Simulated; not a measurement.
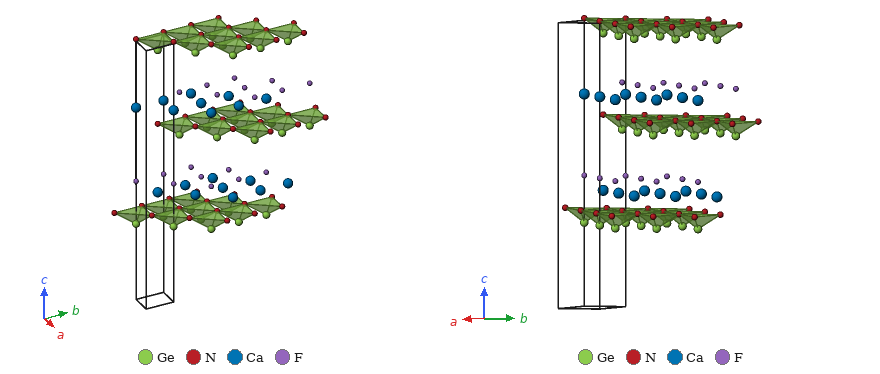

Polyhedra are drawn about Ge (bonds: Ge–N below 2.5 Å); other atoms are plain spheres. Two views of the same piece.

CaGeNF (space group R3m, No. 160). Coordinates: coordinates from a relaxation with the program, DFT PBE, scalar-relativistic, plane waves, PAW; the starting structure was generated, so it need not be a known form of this composition.

**What figure surrounds each Ge atom, and what does it share with the other drawn polyhedra?**

Ge: GeN3 trigonal pyramid, sharing corners with six neighbours.

**What is the connectivity of the polyhedra: isolated, groups, chains, layers or framework?**

They form layers of corner-sharing trigonal pyramids parallel to (001). Their corner atoms also have Ca as close neighbours (those links are not drawn).

The PBE cell relaxation behind this (4 atoms in its input) took 2.8 min on one thread (processor not recorded). The program was a development build.
